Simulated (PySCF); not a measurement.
# C$_{2}$H$_{5}$AlBrCl (SMILES C[CH2][Al]([Cl])[Br]): what the fields show

```xyz
10

C    -1.2128    0.4122   -0.4013
C    -0.2682   -0.6948    0.0887
Al    1.6075   -0.0595    0.3688
Cl    3.1500   -1.2084    1.0080
Br    2.0275    2.1250   -0.0693
H    -0.8704    0.8262   -1.3489
H    -2.2217    0.0259   -0.5442
H    -1.2610    1.2300    0.3165
H    -0.6623   -1.1244    1.0201
H    -0.2797   -1.5275   -0.6281
```

Geometry: GFN2-xTB.

Method: PySCF 2.14.0, PBE0/def2-SVPD, SCF density, gas phase.

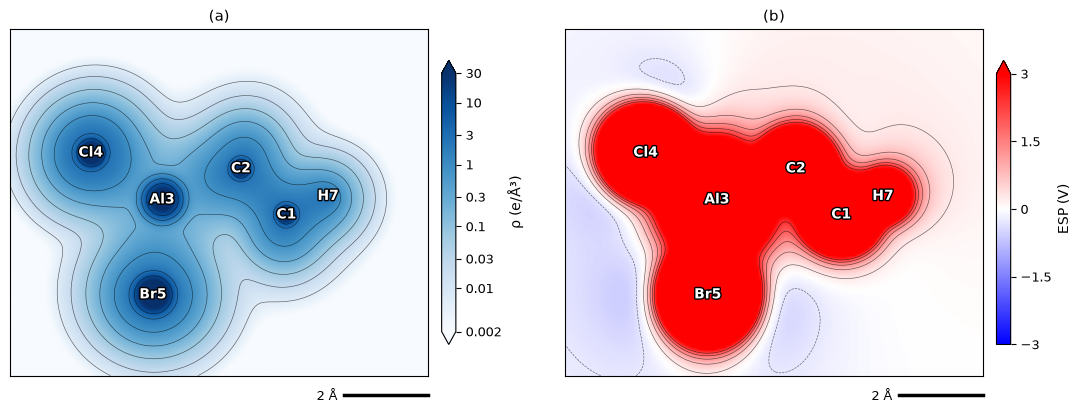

Figure 1. (a) electron density; (b) electrostatic potential on the plane of atoms Cl4, Al3 and Br5.

Q: Describe what can be read from this map.

A: The section cuts through C, Al, Cl, Br and H sites. C–C (1.54 Å): the density is about 1.6 e/Å³ at the midpoint. C–Al (2.00 Å): the density is about 0.69 e/Å³ at the midpoint. Al–Cl (2.03 Å): ρ is about 0.79 e/Å³ halfway. Al–Br (2.27 Å): ρ at the midpoint is about 0.64 e/Å³. C–H (1.09 Å): ρ at the midpoint is about 1.9 e/Å³. In this plane, outside the dense part of the molecule, the potential is most negative (−0.6 V) near Br5.

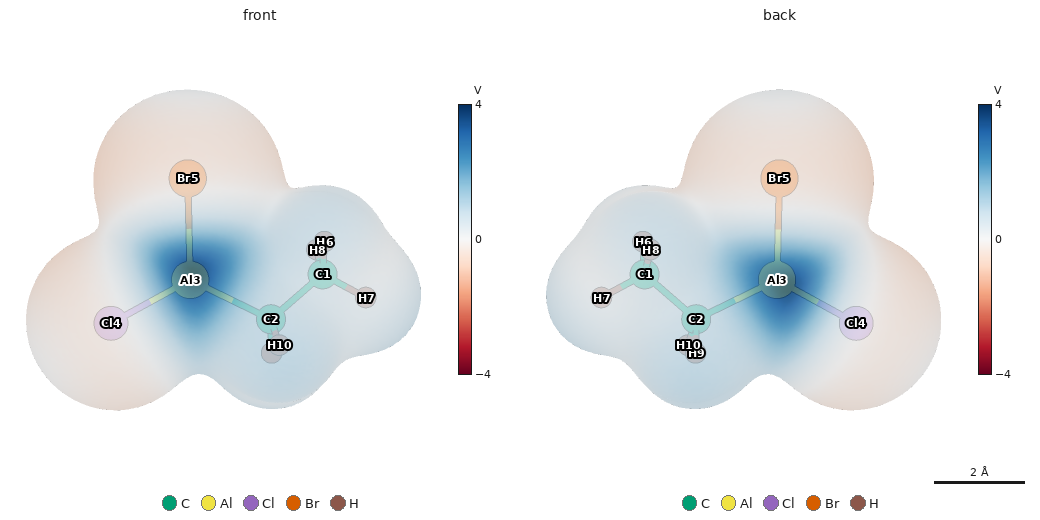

Figure 2. The electrostatic potential painted on the density surface at 0.002 e/bohr³, seen from the front and from behind; red is negative and blue positive.

Q: Describe the electrostatic potential map.

A: The most negative region (about −0.6 V) lies over Br5, the most positive (about +3.4 V) over Al3.

Cost: the TDDFT PBE0/def2-SVPD run behind this (10 atoms in its input) needed 47 s of wall time on one thread of Arm Neoverse N1, with a peak memory of 0.67 GiB. The host was shared, so the time is rough.
